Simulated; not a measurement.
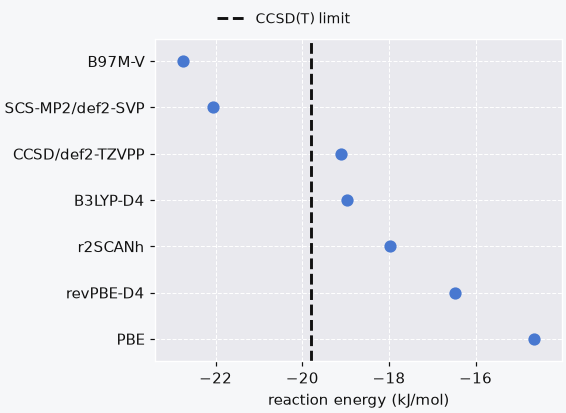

Electronic reaction energy of BNH₂ClF (NB(F)Cl) + CH₄O (CO) → CH₃BClFO (COB(F)Cl) + NH₃ (N) (SMILES in brackets) at several levels (functionals in def2-TZVPP unless a basis is named), isolated molecules at PBE0-D4 triple-zeta geometries, minima by their frequencies, no zero-point or thermal terms. The line is frozen-core CCSD(T) at the basis limit (MP2 extrapolated from triple and quadruple zeta, plus CCSD(T) less MP2 in a smaller set). No dispersion term is added to r2SCANh and PBE. The distance of SCS-MP2/def2-SVP and CCSD/def2-TZVPP to the limit includes basis error.

> Which level comes closest to the line (CCSD(T) limit), and which misses most?

Closest CCSD/def2-TZVPP (−19.1 kJ/mol), against −19.8 kJ/mol; farthest PBE (−14.7 kJ/mol).

> What range do the values span, the line included?

From −22.7 kJ/mol (B97M-V) to −14.7 kJ/mol (PBE).

Note: one conformer of each flexible molecule.
